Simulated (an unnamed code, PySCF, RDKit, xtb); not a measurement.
# GeSiH3ClO2: a search for the lowest isomer, part 2 of 3

Only the formula GeSiH3ClO2 is given. Aim: find the structure of lowest free energy at 298.15 K, then its properties.

xtb, the unnamed code and PySCF; isolated molecules.

## (6) Refinement at B3LYP-D3(BJ)/def2-SVP

5 candidates are relaxed at B3LYP-D3(BJ)/def2-SVP (chosen among the lowest in one piece). The first, c205b:

Input file input.yaml:

```yaml
crystal:
  periodic: [false, false, false]
  atoms:
    - symbol: Cl
      position_ang: [1.938624, 1.713835, -0.748017]
    - symbol: Ge
      position_ang: [1.107864, 0.480784, 0.866578]
    - symbol: O
      position_ang: [0.446351, -0.821888, -0.072869]
    - symbol: O
      position_ang: [0.492358, -0.931489, -2.751971]
    - symbol: Si
      position_ang: [0.046018, -1.704698, -1.404533]
    - symbol: H
      position_ang: [1.031024, -0.142749, -2.703854]
    - symbol: H
      position_ang: [-1.406997, -1.800747, -1.383295]
    - symbol: H
      position_ang: [0.791600, -2.949137, -1.254735]
basis:
  gaussian: {orbitals: def2-SVP}
hamiltonian: {xc: {name: B3LYP}, dispersion: d3bj}
scf: {lower_state_search: off}
relax: {f_tol: 0.003}
```

Run with:

```
$ dft run input.yaml --threads 2 --pin off --max-ram 4350MiB --events-out events.jsonl --progress --plain --runs-dir runs
```

The log of the run, cut to the lines that bear on the results:

```text
Warning: RAYON_NUM_THREADS=2 ignored (pool sized by the plan → 2); use --threads N
[...]
Functional definition: B3LYP
  name "B3LYP"
[...]
1121 factors; integrals over basis functions are off by at most 6.4e-4 eV
[...]
mean field -81050.86404220 eV, -2978.5643153021 hartree, gradient 3.9e-6 eV, S^2 0.000000; 0 other end points of the search recorded, 0 dependent functions left out
[...]
Atom 4 at     0.030054    -1.607109    -1.360512 Å, force     0.000152     0.000099    -0.001577 eV/Å
Atom 5 at     0.954874    -0.023350    -2.642356 Å, force     0.000022    -0.000163     0.000148 eV/Å
Atom 6 at    -1.296692    -2.254183    -1.462154 Å, force    -0.000401     0.000027    -0.000111 eV/Å
Atom 7 at     1.126420    -2.611539    -1.290137 Å, force     0.000257     0.000289     0.000068 eV/Å
Dipole moment:     0.040898     0.085478     0.424255 e Å
Checks for a lower state left out: stability, starts, cluster_reference, orbital_swaps, neighbouring_geometries, increment
```

Run time: 46 s. Hardware: 2 threads of Intel Xeon 6975P-C (Granite Rapids), shared host.

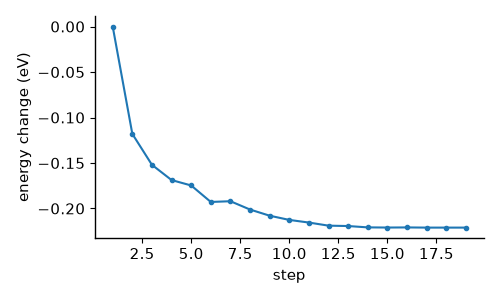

Energy along the run, all evaluated steps.

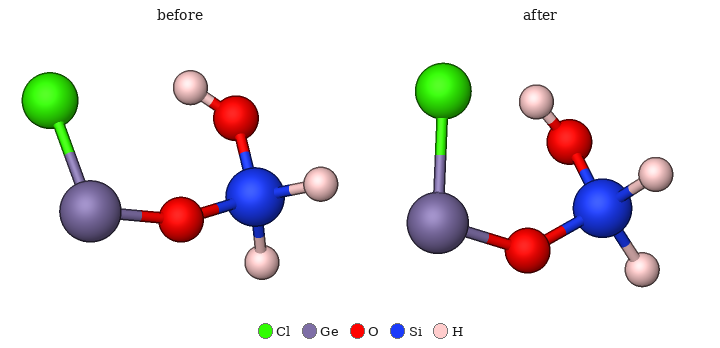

Before and after, at one scale.

After the run. Bond lengths: Cl1–Ge2 2.274 Å, Ge2–O3 1.772 Å, O3–Si5 1.688 Å, O4–Si5 1.654 Å, O4–H6 0.969 Å, Si5–H7 1.480 Å, Si5–H8 1.489 Å. Angles: Cl1–Ge2–O3 99.3°, Ge2–O3–Si5 138.7°, O3–Si5–O4 110.7°, O3–Si5–H7 108.1°, O3–Si5–H8 106.5°, O4–Si5–H7 106.9°, O4–Si5–H8 112.9°, Si5–O4–H6 114.5°, H7–Si5–H8 111.6°.

## (7) Ranking at B3LYP-D3(BJ)/def2-SVP

```csv
label,spin,r2SCAN-D4/def2-SVP (kcal/mol),"B3LYP-D3(BJ)/def2-SVP, relaxed (kcal/mol)",time,note
c867b,singlet,0.3,0.0,42 s,same minimum as c205b
c205b,singlet,0.0,0.0,46 s,
c402a,singlet,10.5,9.0,59 s,
c834a,singlet,10.6,10.7,86 s,
c030b,singlet,18.6,10.7,95 s,same minimum as c834a
```

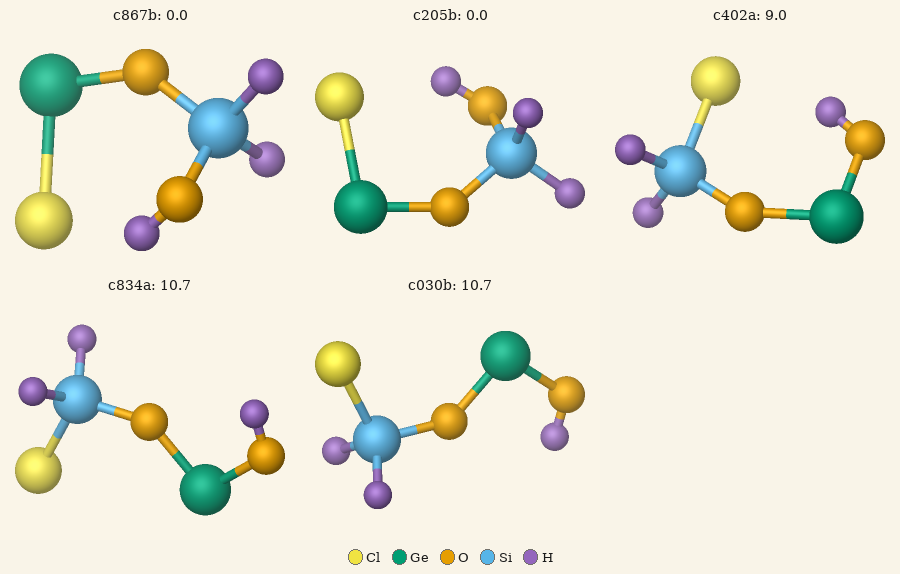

The relaxed structures, with energies at B3LYP-D3(BJ)/def2-SVP in kcal/mol.

## (8) Harmonic analysis of the finalists

The lowest few in one piece go on as finalists. Harmonic vibrations at B3LYP-D3(BJ)/def2-SVP test each finalist and give the zero-point energy and the thermal terms. The first, c205b:

Input file input.yaml:

```yaml
crystal:
  periodic: [false, false, false]
  atoms:
    - symbol: Cl
      position_ang: [2.409575, 1.048230, -0.916468]
    - symbol: Ge
      position_ang: [0.971319, 0.621676, 0.791928]
    - symbol: O
      position_ang: [0.081511, -0.738405, 0.085790]
    - symbol: O
      position_ang: [0.169781, -0.591409, -2.658785]
    - symbol: Si
      position_ang: [0.030054, -1.607109, -1.360512]
    - symbol: H
      position_ang: [0.954874, -0.023350, -2.642356]
    - symbol: H
      position_ang: [-1.296692, -2.254183, -1.462154]
    - symbol: H
      position_ang: [1.126420, -2.611539, -1.290137]
basis:
  gaussian:
    orbitals: def2-SVP
hamiltonian:
  xc: {name: B3LYP}
  dispersion: d3bj
scf:
  lower_state_search: "off"
phonons: {}
```

Run with:

```
$ dft run input.yaml --threads 2 --pin off --max-ram 4350MiB --events-out events.jsonl --progress --plain --runs-dir runs
```

The log of the run, cut to the lines that bear on the results:

```text
Warning: RAYON_NUM_THREADS=2 ignored (pool sized by the plan → 2); use --threads N
Functional definition: B3LYP
  name "B3LYP"
[...]
1122 factors; integrals over basis functions are off by at most 4.4e-4 eV
[...]
mean field -81051.06286531 eV, -2978.5716219164 hartree, gradient 6.5e-6 eV, S^2 0.000000; 0 other end points of the search recorded, 0 dependent functions left out
[...]
Atom 6 at    -1.296692    -2.254183    -1.462154 Å, force    -0.000364     0.000039    -0.000129 eV/Å
Atom 7 at     1.126420    -2.611539    -1.290137 Å, force     0.000233     0.000284     0.000060 eV/Å
Dipole moment:     0.040911     0.085487     0.424259 e Å
Vibrations: 57.29 96.06 129.28 197.83 337.60 344.60 467.83 507.77 676.97 748.73 861.07 923.38 940.66 970.21 989.32 2234.46 2287.94 3793.30 cm⁻¹, zero-point energy 1.026854 eV
Checks for a lower state left out: stability, starts, cluster_reference, orbital_swaps, neighbouring_geometries, increment
```

It took 76 s on 2 threads of Intel Xeon 6975P-C (Granite Rapids), shared host.

## (9) Thermal terms of the finalists

At 298.15 K and 1 atm, ideal gas, rigid rotor and harmonic oscillator:

```csv
label,SMILES,spin,point group,lowest mode (cm⁻¹),zero-point (kcal/mol),G − E (kcal/mol)
c205b,O[SiH2][O][Ge][Cl],singlet,C1,57,23.7,2.1
c402a,[OH][Ge][O][SiH2]Cl,singlet,Cs,31,23.4,1.8
c834a,[OH][Ge][O][SiH2]Cl,singlet,Cs,26,23.2,1.3
```

Chiral structures get −RT ln 2 for their mirror image.

## (10) Last filter: a higher level

Each finalist gets a single point at CCSD(T)/def2-SVP + MP2/def2-TZVPP - MP2/def2-SVP.

c205b, CCSD(T)/def2-SVP:

Edit input.yaml of step 8 so:

```diff
@@ -20,9 +20,4 @@
 basis:
-  gaussian:
-    orbitals: def2-SVP
-hamiltonian:
-  xc: {name: B3LYP}
-  dispersion: d3bj
-scf:
-  lower_state_search: "off"
-phonons: {}
+  gaussian: {orbitals: def2-SVP}
+correlation: {method: ccsd_t, frozen_orbitals: {Ge: 9, O: 1, Si: 5, Cl: 5, H: 0}}
+total_charge: 0
```

Run with:

```
$ dft run input.yaml --threads 2 --pin off --max-ram 4350MiB --events-out events.jsonl --progress --plain --runs-dir runs
```

The log of the run, cut to the lines that bear on the results:

```text
Warning: RAYON_NUM_THREADS=2 ignored (pool sized by the plan → 2); use --threads N
Functional definition: HF
  name "HF"
[...]
1051 factors; integrals over basis functions are off by at most 1.1e-3 eV
[...]
mean field -80948.89373235 eV, -2974.8169755329 hartree, gradient 7.0e-6 eV, S^2 0.000000; 0 other end points of the search recorded, 0 dependent functions left out
21 core orbitals not correlated: weight in the atoms' cores, before any rotation towards them, 1.000 or more for the frozen orbitals, at most 0.000 for the correlated occupied ones
reference -80948.89373235 eV, -2974.8169755329 hartree; 20, 20 occupied and 70, 70 virtual orbitals, 1051 factors
second order -21.88036476 eV of doubles, -0.00000000 eV of singles
cycle   1  -21.92467296 eV  change   -4.4e-2 eV  update   1.3e-1
[...]
cycle  10  -22.68572202 eV  change   -1.6e-5 eV  update   2.5e-5
perturbative correction -0.59742386 eV, -0.0219549219 hartree
Total energy: -80972.17687822 eV, -2975.6726153620 hartree
```

It took 8.7 s on 2 threads of Intel Xeon 6975P-C (Granite Rapids), shared host.

## (11) c205b at MP2/def2-TZVPP

Input file input.yaml:

```yaml
basis:
  gaussian: {orbitals: def2-TZVPP}
crystal:
  periodic: [false, false, false]
  atoms:
    - {symbol: Cl, position_ang: [2.409575, 1.048230, -0.916468]}
    - {symbol: Ge, position_ang: [0.971319, 0.621676, 0.791928]}
    - {symbol: O, position_ang: [0.081511, -0.738405, 0.085790]}
    - {symbol: O, position_ang: [0.169781, -0.591409, -2.658785]}
    - {symbol: Si, position_ang: [0.030054, -1.607109, -1.360512]}
    - {symbol: H, position_ang: [0.954874, -0.023350, -2.642356]}
    - {symbol: H, position_ang: [-1.296692, -2.254183, -1.462154]}
    - {symbol: H, position_ang: [1.126420, -2.611539, -1.290137]}
correlation: {method: mp2, frozen_orbitals: {Ge: 9, O: 1, Si: 5, Cl: 5, H: 0}}
```

Run with:

```
$ dft run input.yaml --threads 2 --pin off --max-ram 4350MiB --events-out events.jsonl --progress --plain --runs-dir runs
```

The log of the run, cut to the lines that bear on the results:

```text
Warning: RAYON_NUM_THREADS=2 ignored (pool sized by the plan → 2); use --threads N
Functional definition: HF
  name "HF"
[...]
1452 factors; integrals over basis functions are off by at most 7.9e-4 eV
[...]
mean field -80968.72287058 eV, -2975.5456829221 hartree, gradient 2.1e-6 eV, S^2 0.000000; 0 other end points of the search recorded, 0 dependent functions left out
21 core orbitals not correlated: weight in the atoms' cores, before any rotation towards them, 1.000 or more for the frozen orbitals, at most 0.000 for the correlated occupied ones
reference -80968.72287058 eV, -2975.5456829221 hartree; 20, 20 occupied and 195, 195 virtual orbitals, 1452 factors
second order -27.54470882 eV of doubles, -0.00000000 eV of singles
Total energy: -80996.26757940 eV, -2976.5579323008 hartree
```

Run time: 5.4 s. Hardware: 2 threads of Intel Xeon 6975P-C (Granite Rapids), shared host; peak memory 0.62 GiB.

## (12) c402a at CCSD(T)/def2-SVP

Input file input.yaml:

```yaml
crystal:
  periodic: [false, false, false]
  atoms:
    - {symbol: Cl, position_ang: [0.387205, 0.998027, 0.588502]}
    - {symbol: Ge, position_ang: [-2.233729, -0.974732, -1.801873]}
    - {symbol: O, position_ang: [-2.544046, 0.580385, -0.991915]}
    - {symbol: O, position_ang: [-0.526719, -1.304102, -1.229887]}
    - {symbol: Si, position_ang: [0.781663, -0.841944, -0.359146]}
    - {symbol: H, position_ang: [-1.828829, 0.947478, -0.443914]}
    - {symbol: H, position_ang: [1.076580, -1.815232, 0.720021]}
    - {symbol: H, position_ang: [1.956405, -0.619573, -1.236327]}
basis:
  gaussian:
    orbitals: def2-SVP
correlation:
  method: ccsd_t
  frozen_orbitals: {Ge: 9, O: 1, Si: 5, Cl: 5, H: 0}
```

Run with:

```
$ dft run input.yaml --threads 2 --pin off --max-ram 4350MiB --events-out events.jsonl --progress --plain --runs-dir runs
```

The log of the run, cut to the lines that bear on the results:

```text
Warning: RAYON_NUM_THREADS=2 ignored (pool sized by the plan → 2); use --threads N
Functional definition: HF
  name "HF"
[...]
1050 factors; integrals over basis functions are off by at most 1.2e-3 eV
[...]
mean field -80948.48340291 eV, -2974.8018962040 hartree, gradient 9.2e-6 eV, S^2 0.000000; 0 other end points of the search recorded, 0 dependent functions left out
21 core orbitals not correlated: weight in the atoms' cores, before any rotation towards them, 1.000 or more for the frozen orbitals, at most 0.000 for the correlated occupied ones
reference -80948.48340291 eV, -2974.8018962040 hartree; 20, 20 occupied and 70, 70 virtual orbitals, 1050 factors
second order -21.98019758 eV of doubles, -0.00000000 eV of singles
cycle   1  -21.97952780 eV  change    6.7e-4 eV  update   1.3e-1
[...]
cycle  10  -22.76167272 eV  change    4.2e-6 eV  update   1.9e-5
perturbative correction -0.60098694 eV, -0.0220858626 hartree
Total energy: -80971.84606256 eV, -2975.6604581107 hartree
```

Run time: 8.1 s. Hardware: 2 threads of Intel Xeon 6975P-C (Granite Rapids), shared host.

## (13) Free energies and the winner

Energies in kcal/mol from c205b; G adds the thermal terms to the CCSD(T)/def2-SVP + MP2/def2-TZVPP - MP2/def2-SVP energy. The columns left of the relaxed level are at the tight-binding geometries.

```csv
label,SMILES,spin,GFN2-xTB,HF/STO-3G,r2SCAN-D4/def2-SVP,B3LYP-D3(BJ)/def2-SVP,HF/def2-SVP,MP2/def2-SVP,CCSD(T)/def2-SVP + MP2/def2-TZVPP - MP2/def2-SVP,G,share at equilibrium,T1
c205b,O[SiH2][O][Ge][Cl],singlet,0.0,0.0,0.0,0.0,0.0,0.0,0.0,0.0,100.0 %,0.014
c834a,[OH][Ge][O][SiH2]Cl,singlet,14.7,14.8,10.6,10.7,10.0,7.8,8.7,7.8,< 0.1 %,0.015
c402a,[OH][Ge][O][SiH2]Cl,singlet,14.6,14.5,10.5,9.0,9.5,7.2,8.7,8.3,< 0.1 %,0.015
```

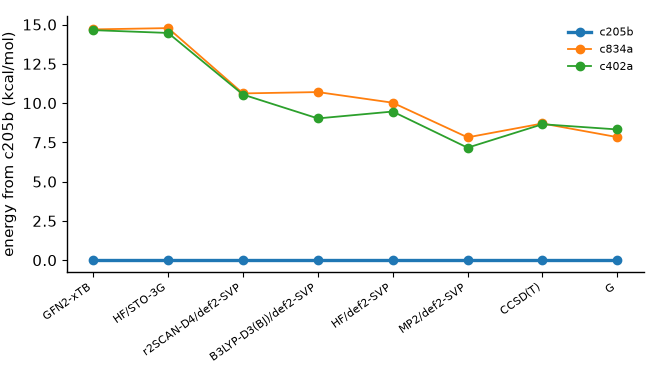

The finalists at each level, measured from c205b.

Lowest found: c205b, `O[SiH2][O][Ge][Cl]`, a singlet of point group C1. Bond lengths: Cl1–Ge2 2.274 Å, Ge2–O3 1.772 Å, O3–Si5 1.688 Å, O4–Si5 1.654 Å, O4–H6 0.969 Å, Si5–H7 1.480 Å, Si5–H8 1.489 Å. Angles: Cl1–Ge2–O3 99.3°, Ge2–O3–Si5 138.7°, O3–Si5–O4 110.7°, O3–Si5–H7 108.1°, O3–Si5–H8 106.5°, O4–Si5–H7 106.9°, O4–Si5–H8 112.9°, Si5–O4–H6 114.5°, H7–Si5–H8 111.6°.

```xyz
8

Cl    2.4096    1.0482   -0.9165
Ge    0.9713    0.6217    0.7919
O     0.0815   -0.7384    0.0858
O     0.1698   -0.5914   -2.6588
Si    0.0301   -1.6071   -1.3605
H     0.9549   -0.0233   -2.6424
H    -1.2967   -2.2542   -1.4622
H     1.1264   -2.6115   -1.2901
```

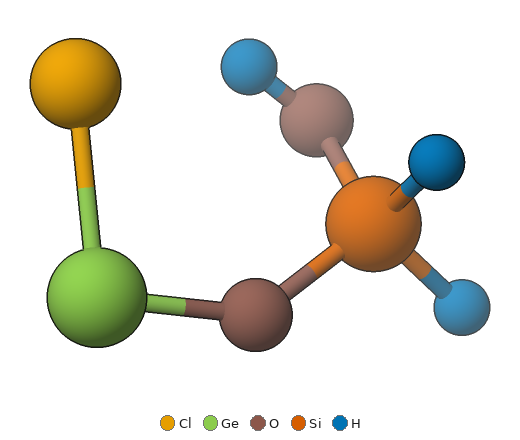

The lowest structure found, seen from a chosen angle (chlorine amber, germanium green, oxygen brown, silicon orange, hydrogen blue).

## (14) Density, orbitals and dipole (PBE0/def2-TZVPD)

Input file input.yaml:

```yaml
crystal:
  periodic: [false, false, false]
  atoms:
    - symbol: Cl
      position_ang: [2.409575, 1.048230, -0.916468]
    - symbol: Ge
      position_ang: [0.971319, 0.621676, 0.791928]
    - symbol: O
      position_ang: [0.081511, -0.738405, 0.085790]
    - symbol: O
      position_ang: [0.169781, -0.591409, -2.658785]
    - symbol: Si
      position_ang: [0.030054, -1.607109, -1.360512]
    - symbol: H
      position_ang: [0.954874, -0.023350, -2.642356]
    - symbol: H
      position_ang: [-1.296692, -2.254183, -1.462154]
    - symbol: H
      position_ang: [1.126420, -2.611539, -1.290137]
basis:
  gaussian:
    orbitals: def2-TZVPD
hamiltonian:
  xc: {name: PBE0}
output:
  forces: true
  orbitals: {seedname: orbitals}
```

Run with:

```
$ dft run input.yaml --threads 2 --pin off --max-ram 4350MiB --events-out events.jsonl --progress --plain --runs-dir runs
```

The log of the run, cut to the lines that bear on the results:

```text
Warning: RAYON_NUM_THREADS=2 ignored (pool sized by the plan → 2); use --threads N
Functional definition: PBE0
  name "PBE0"
[...]
1551 factors; their error is unknown
[...]
mean field -81049.52926338 eV, -2978.5152630853 hartree, gradient 2.3e-5 eV, S^2 0.000000; 0 other end points of the search recorded, 0 dependent functions left out
[...]
reference -81049.52931094 eV, -2978.5152648330 hartree; 41, 41 occupied and 209, 209 virtual orbitals, 1551 factors
[...]
Atom 3 at     0.169781    -0.591409    -2.658785 Å, force     0.135141    -0.293956     0.467315 eV/Å
Atom 4 at     0.030054    -1.607109    -1.360512 Å, force     0.125533     0.770485     0.238740 eV/Å
Atom 5 at     0.954874    -0.023350    -2.642356 Å, force    -0.234465    -0.187897    -0.019774 eV/Å
Atom 6 at    -1.296692    -2.254183    -1.462154 Å, force     0.052501     0.055694    -0.008262 eV/Å
Atom 7 at     1.126420    -2.611539    -1.290137 Å, force    -0.056577     0.087978    -0.035010 eV/Å
Dipole moment:    -0.003805     0.053408     0.467303 e Å
```

Wall time 7.5 s (2 threads of Intel Xeon 6975P-C (Granite Rapids), shared host); peak memory 0.91 GiB.

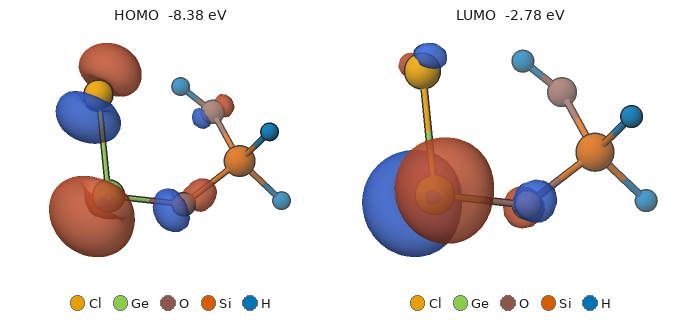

Frontier orbitals of this run, surfaces at ±0.2 Å^-3/2.

[end of part 2 of 3]
